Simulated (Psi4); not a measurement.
**SiH$_{3}$: geometry relaxation (part 1 of 4)**

System: SiH$_{3}$, multiplicity 2.
Method: PBE0/def2-TZVP, UKS, dispersion D4 (Psi4 1.11).

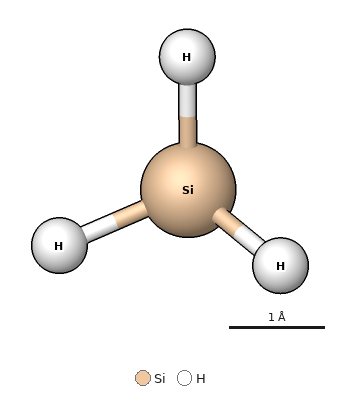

*The starting structure (ball-and-stick view, seen at a tilt).*

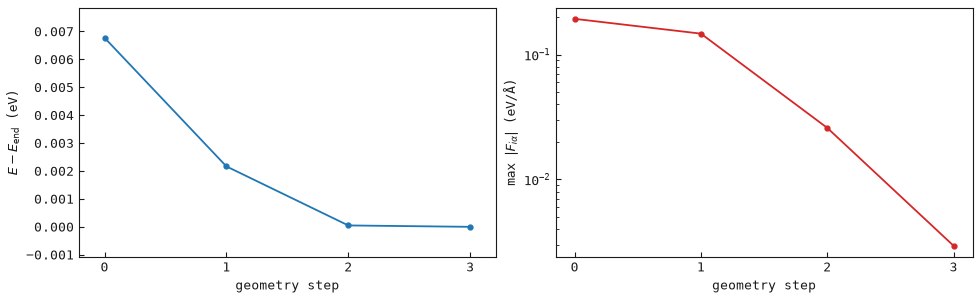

*Progress of the relaxation, step by step (steps are counted from 0).*

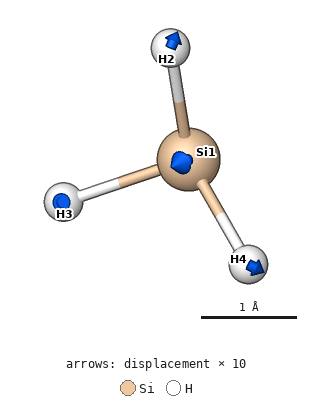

*The starting structure with the displacements as blue arrows, magnified 10 times (ball-and-stick view, seen at a tilt). The two geometries are laid on each other by the best rigid fit.*

Over 3 geometry steps the energy falls by 0.007 eV. Largest force component: 0.19 eV/Å at the start, 0.0029 eV/Å at the end. Si1 moves most after the best rigid fit: 0.033 Å. Largest moves by element: Si 0.033 Å, H 0.020 Å. (Atoms are counted from 1 in the order of the input.)

The input that produced these results follows, with the program's output.

The input (input.inp):
```
memory 1600 MB

molecule system {
  0 2
  Si     0.000000     0.000000    -0.000100
  H      0.967600    -0.688400     0.890900
  H     -0.105100    -0.740300    -1.282600
  H      0.468500     1.383800    -0.264200
  symmetry c1
}

set {
  basis        def2-TZVP
  reference    uks
  geom_maxiter 50
}

opt('pbe0-d4')
```

Launch command:
```bash
psi4 input.inp input.out -n 1
```

Log:
```
Psi4 1.11 release

gradient() will perform analytic gradient computation.

   => Loading Basis Set <=

    Name: DEF2-TZVP
    Role: ORBITAL
    Keyword: BASIS

   => PBE0-D4(BJ,EEQ)ATM: Empirical Dispersion <=

        a1 =       0.400856
        a2 =       5.029288
       alp =      16.000000
        s6 =       1.000000
        s8 =       1.200655
        s9 =       1.000000
        ga =       3.000000
        gc =       2.000000
        wf =       6.000000

         ---------------------------------------------------------
                                   SCF
                              UKS Reference
                        1 Threads,   1525 MiB Core
         ---------------------------------------------------------

  ==> Geometry <==

    Molecular point group: c1
    Full point group: C1

    Geometry (in Angstrom), charge = 0, multiplicity = 2:

       Center              X                  Y                   Z               Mass
    ------------   -----------------  -----------------  -----------------  -----------------
         SI          -0.043270894805     0.001459701861     0.021313597772    27.976926534650
         H            0.924329105195    -0.686940298139     0.912313597772     1.007825032230
         H           -0.148370894805    -0.738840298139    -1.261186402228     1.007825032230
         H            0.425229105195     1.385259701861    -0.242786402228     1.007825032230

  Running in c1 symmetry.

  Rotational constants: A =      4.64444  B =      4.64398  C =      2.84584 [cm^-1]
  Rotational constants: A = 139236.93426  B = 139223.02670  C =  85316.26886 [MHz]
  Nuclear repulsion =   15.625533648839120

  Charge       = 0
  Multiplicity = 2
  Electrons    = 17
  Nalpha       = 9
  Nbeta        = 8

  ==> Algorithm <==

  SCF Algorithm Type is DF.
  DIIS enabled.
  MOM disabled.
  Fractional occupation disabled.
  Guess Type is SAD.
  Energy threshold   = 1.00e-08
  Density threshold  = 1.00e-08
  Integral threshold = 1.00e-12

  ==> Primary Basis <==

  Basis Set: DEF2-TZVP
    Blend: DEF2-TZVP
    Number of shells: 25
    Number of basis functions: 55
    Number of Cartesian functions: 60
    Spherical Harmonics?: true
    Max angular momentum: 3

  ==> DFT Potential <==

   => LibXC <=

    Version 7.1.2

   => Composite Functional: PBE0-D4BJEEQATM <=

    PBE0-d4bjeeqatm Hyb-GGA Exchange-Correlation Functional

    Deriv               =              1
    GGA                 =           TRUE
    Meta                =          FALSE

    Exchange Hybrid     =           TRUE
    MP2 Hybrid          =          FALSE

   => Exchange Functionals <=

    0.7500   Perdew, Burke & Ernzerhof

   => Exact (HF) Exchange <=

    0.2500               HF

   => Correlation Functionals <=

    1.0000   Perdew, Burke & Ernzerhof

   => LibXC Density Thresholds  <==

    XC_HYB_GGA_XC_PBEH:  1.00E-15

   => Molecular Quadrature <=

    Radial Scheme          =       TREUTLER
    Pruning Scheme         =           NONE
    Nuclear Scheme         =       TREUTLER

    Blocking Scheme        =         OCTREE
    BS radius alpha        =              1
    Pruning alpha          =              1
    Radial Points          =             75
    Spherical Points       =            302
    Total Points           =          87604
    Total Blocks           =            699
    Max Points             =            255
    Max Functions          =             55
    Weights Tolerance      =       1.00E-15

   => Loading Basis Set <=

    Name: (DEF2-TZVP AUX)
    Role: JKFIT
    Keyword: DF_BASIS_SCF

  ==> Integral Setup <==

  DFHelper Memory: AOs need 0.005 GiB; user supplied 0.988 GiB.
  SCF_SUBTYPE=INCORE selected. In-core MEM_DF algorithm will be used.
  Using in-core AOs.

  ==> MemDFJK: Density-Fitted J/K Matrices <==

    J tasked:                   Yes
    K tasked:                   Yes
    wK tasked:                   No
    Memory [MiB]:              1012
    Algorithm:                 Core
    Schwarz Cutoff:           1E-12
    Mask sparsity (%):       0.0000
    Fitting Condition:        1E-10

   => Auxiliary Basis Set <=

  Basis Set: (DEF2-TZVP AUX)
    Blend: DEF2-UNIVERSAL-JKFIT
    Number of shells: 56
    Number of basis functions: 182
    Number of Cartesian functions: 215
    Spherical Harmonics?: true
    Max angular momentum: 4

  Cached 100.0% of DFT collocation blocks in 0.129 [GiB].

  Minimum eigenvalue in the overlap matrix is 1.1632007708E-02.
  Reciprocal condition number of the overlap matrix is 2.5418176020E-03.
    Using symmetric orthogonalization.

  ==> Pre-Iterations <==

  SCF Guess: Superposition of Atomic Densities via on-the-fly atomic UHF (no occupation information).

   -------------------------
    Irrep   Nso     Nmo
   -------------------------
     A         55      55
   -------------------------
    Total      55      55
   -------------------------

  ==> Iterations <==

                           Total Energy        Delta E     RMS |[F,P]|

   @DF-UKS iter SAD:  -290.73633771971100   -2.90736e+02   0.00000e+00
   @DF-UKS iter   1:  -291.07680723056166   -3.40470e-01   5.32862e-03 ADIIS/DIIS
   @DF-UKS iter   2:  -291.10085073984430   -2.40435e-02   3.10685e-03 ADIIS/DIIS
   @DF-UKS iter   3:  -291.10948440875086   -8.63367e-03   1.61466e-04 ADIIS/DIIS
   @DF-UKS iter   4:  -291.10953516127063   -5.07525e-05   4.64714e-05 DIIS
   @DF-UKS iter   5:  -291.10954086491927   -5.70365e-06   1.02403e-05 DIIS
   @DF-UKS iter   6:  -291.10954124418640   -3.79267e-07   1.51436e-06 DIIS
   @DF-UKS iter   7:  -291.10954125682093   -1.26345e-08   3.98617e-07 DIIS
   @DF-UKS iter   8:  -291.10954125772975   -9.08813e-10   1.20915e-07 DIIS
   @DF-UKS iter   9:  -291.10954125779750   -6.77574e-11   2.31751e-08 DIIS
   @DF-UKS iter  10:  -291.10954125780069   -3.18323e-12   4.62562e-09 DIIS
  Energy and wave function converged.

  ==> Post-Iterations <==

   Electrons on quadrature grid:
      Nalpha   =    8.9999993016 ; deviation = -6.984e-07
      Nbeta    =    7.9999999930 ; deviation = -7.026e-09
      Ntotal   =   16.9999992946 ; deviation = -7.054e-07

   @Spin Contamination Metric:   2.792666331E-03
   @S^2 Expected:                7.500000000E-01
   @S^2 Observed:                7.527926663E-01
   @S   Expected:                5.000000000E-01
   @S   Observed:                5.000000000E-01

    Orbital Energies [Eh]
    ---------------------

    Alpha Occupied:

       1A    -66.254472     2A     -5.336627     3A     -3.674894
       4A     -3.668113     5A     -3.668113     6A     -0.557599
       7A     -0.368656     8A     -0.368637     9A     -0.240460

    Alpha Virtual:

      10A      0.033402    11A      0.033418    12A      0.050420
      13A      0.154407    14A      0.170957    15A      0.170961
      16A      0.183767    17A      0.183770    18A      0.189325
      19A      0.309485    20A      0.309494    21A      0.356500
      22A      0.422502    23A      0.559963    24A      0.559980
      25A      0.890109    26A      0.915066    27A      0.915071
      28A      0.951012    29A      0.951012    30A      0.960931
      31A      0.979517    32A      1.020972    33A      1.020983
      34A      1.097899    35A      1.097917    36A      1.173305
      37A      1.253724    38A      1.348097    39A      1.348113
      40A      1.796117    41A      1.844137    42A      1.844207
      43A      1.956018    44A      1.956076    45A      2.040244
      46A      2.286466    47A      2.330369    48A      2.330412
      49A      2.576286    50A      2.810731    51A      2.810802
      52A      6.057483    53A      6.171779    54A      6.171825
      55A     10.294844

    Beta Occupied:

       1A    -66.250677     2A     -5.331847     3A     -3.665292
       4A     -3.665292     5A     -3.662785     6A     -0.533429
       7A     -0.361683     8A     -0.361664

    Beta Virtual:

       9A     -0.097023    10A      0.052026    11A      0.052044
      12A      0.063896    13A      0.177429    14A      0.177433
      15A      0.187209    16A      0.211310    17A      0.211317
      18A      0.229576    19A      0.325387    20A      0.325398
      21A      0.382249    22A      0.435994    23A      0.575416
      24A      0.575432    25A      0.893241    26A      0.949225
      27A      0.949230    28A      0.971473    29A      0.971476
      30A      0.996527    31A      1.005690    32A      1.034426
      33A      1.034438    34A      1.127992    35A      1.128012
      36A      1.204199    37A      1.289333    38A      1.362194
      39A      1.362212    40A      1.806699    41A      1.848470
      42A      1.848539    43A      1.970305    44A      1.970364
      45A      2.047659    46A      2.294257    47A      2.336383
      48A      2.336426    49A      2.580874    50A      2.815343
      51A      2.815415    52A      6.082940    53A      6.178181
      54A      6.178226    55A     10.305229

    Final Occupation by Irrep:
              A
    DOCC [     8 ]
    SOCC [     1 ]
    NA   [     9 ]
    NB   [     8 ]

  @DF-UKS Final Energy:  -291.10954125780069

   => Energetics <=

    Nuclear Repulsion Energy =             15.6255336488391201
    One-Electron Energy =                -433.8012594214692399
    Two-Electron Energy =                 143.5768504969183823
    DFT Exchange-Correlation Energy =     -16.5096351446592777
    Empirical Dispersion Energy =          -0.0010308374296638
    VV10 Nonlocal Energy =                  0.0000000000000000
    Total Energy =                       -291.1095412578006858

  UHF NO Occupations:
  HONO-2 :    7  A 1.9997822
  HONO-1 :    8  A 1.9990398
  HONO-0 :    9  A 1.0000000
  LUNO+0 :   10  A 0.0009602
  LUNO+1 :   11  A 0.0002178
  LUNO+2 :   12  A 0.0002177
  LUNO+3 :   13  A 0.0000009

Computation Completed

Properties will be evaluated at   0.000000,   0.000000,   0.000000 [a0]

Properties computed using the SCF density matrix

 Multipole Moments:

 ------------------------------------------------------------------------------------
     Multipole            Electronic (a.u.)      Nuclear  (a.u.)        Total (a.u.)
 ------------------------------------------------------------------------------------

 L = 1.  Multiply by 2.5417464519 to convert [e a0] to [Debye]
 Dipole X            :         -1.1686298            1.1251331           -0.0434967
 Dipole Y            :          0.0393876           -0.0379553            0.0014324
 Dipole Z            :          0.5755499           -0.5541978            0.0213521
 Magnitude           :                                                    0.0484761

 ------------------------------------------------------------------------------------

	total time  =          8 seconds =       0.13 minutes

         ------------------------------------------------------------
                                   SCF GRAD
         ------------------------------------------------------------

  ==> Geometry <==

    Molecular point group: c1
    Full point group: C1

    Geometry (in Angstrom), charge = 0, multiplicity = 2:

       Center              X                  Y                   Z               Mass
    ------------   -----------------  -----------------  -----------------  -----------------
         SI          -0.043270894805     0.001459701861     0.021313597772    27.976926534650
         H            0.924329105195    -0.686940298139     0.912313597772     1.007825032230
         H           -0.148370894805    -0.738840298139    -1.261186402228     1.007825032230
         H            0.425229105195     1.385259701861    -0.242786402228     1.007825032230

  Nuclear repulsion =   15.625533648839120

  ==> Basis Set <==

  Basis Set: DEF2-TZVP
    Blend: DEF2-TZVP
    Number of shells: 25
    Number of basis functions: 55
    Number of Cartesian functions: 60
    Spherical Harmonics?: true
    Max angular momentum: 3

  ==> DFJKGrad: Density-Fitted SCF Gradients <==

    Gradient:                    1
    J tasked:                  Yes
    K tasked:                  Yes
    wK tasked:                  No
    Integrals threads:           1
    Memory [MiB]:             1144
    Schwarz Cutoff:          1E-12
    Fitting Condition:       1E-10

   => Auxiliary Basis Set <=

  Basis Set: (DEF2-TZVP AUX)
    Blend: DEF2-UNIVERSAL-JKFIT
    Number of shells: 56
    Number of basis functions: 182
    Number of Cartesian functions: 215
    Spherical Harmonics?: true
    Max angular momentum: 4

   => Molecular Quadrature <=

    Radial Scheme          =       TREUTLER
    Pruning Scheme         =           NONE
    Nuclear Scheme         =       TREUTLER

    Blocking Scheme        =         OCTREE
    BS radius alpha        =              1
    Pruning alpha          =              1
    Radial Points          =             75
    Spherical Points       =            302
    Total Points           =          87604
    Total Blocks           =            699
    Max Points             =            255
    Max Functions          =             55
    Weights Tolerance      =       1.00E-15

  -Total Gradient:
     Atom            X                  Y                   Z
    ------   -----------------  -----------------  -----------------
       1       -0.003773452358     0.000106146981     0.001838818855
       2        0.000628973690     0.000766822455    -0.001945867118
       3        0.001912154016     0.000830941764     0.000667691914
       4        0.001231938174    -0.001703644195    -0.000562673786

	total time  =          1 seconds =       0.02 minutes

    			-----------------------------------------

    			 OPTKING 3.0: for geometry optimizations

    			        with contributions from

    			-----------------------------------------

	                            ===> Fragment 1 <==

	 Z (Atomic Numbers)          Masses                          Geom
	      14.000000            27.976927         -0.08177014  0.00275844  0.04027686
	       1.000000             1.007825          1.74672886 -1.29812903  1.72402284
	       1.000000             1.007825         -0.28038036 -1.39620581 -2.38329689
	       1.000000             1.007825          0.80356655  2.61776145 -0.45879981

	 - Coordinate -           - BOHR/RAD -       - ANG/DEG -
	 R(1,2)           =         2.805480           1.484596
	 R(1,3)           =         2.805398           1.484553
	 R(1,4)           =         2.805555           1.484636
	 B(2,1,3)         =         1.910694         109.474699
	 B(2,1,4)         =         1.910588         109.468618
	 B(3,1,4)         =         1.910770         109.479077
	 O(2,1,3,4)       =         0.955233          54.730806
	 O(3,1,2,4)       =        -0.955141         -54.725577
	 O(4,1,2,3)       =         0.955195          54.728616

	        --- Internal Coordinate Step in ANG or DEG, aJ/ANG or AJ/DEG ---
	-------------------------------------------------------------------------------
	           Coordinate      Previous         Force          Change          New
	           ----------      --------        ------          ------        ------
	               R(1,2)       1.48460        0.00917        0.00335       1.48795
	               R(1,3)       1.48455        0.00929        0.00339       1.48794
	               R(1,4)       1.48464        0.00906        0.00331       1.48794
	             B(2,1,3)     109.47470        0.00006        0.74897     110.22367
	             B(2,1,4)     109.46862        0.00006        0.75250     110.22112
	             B(3,1,4)     109.47908        0.00005        0.74715     110.22622
	           O(2,1,3,4)      54.73081       -0.00014       -1.91314      52.81766
	           O(3,1,2,4)     -54.72558        0.00014        1.91039     -52.81518
	           O(4,1,2,3)      54.72862       -0.00014       -1.91219      52.81642
	-------------------------------------------------------------------------------

	                                 ==> Convergence Check <==

	Measures of convergence in internal coordinates in au.

	Criteria marked as inactive (o), active & met (*), and active & unmet ( ).
```

Timing: the Psi4 run behind this (4 atoms in its input) took 26 s of wall time on one thread of AMD EPYC 7R43 (Zen 3). The host was shared with other jobs.
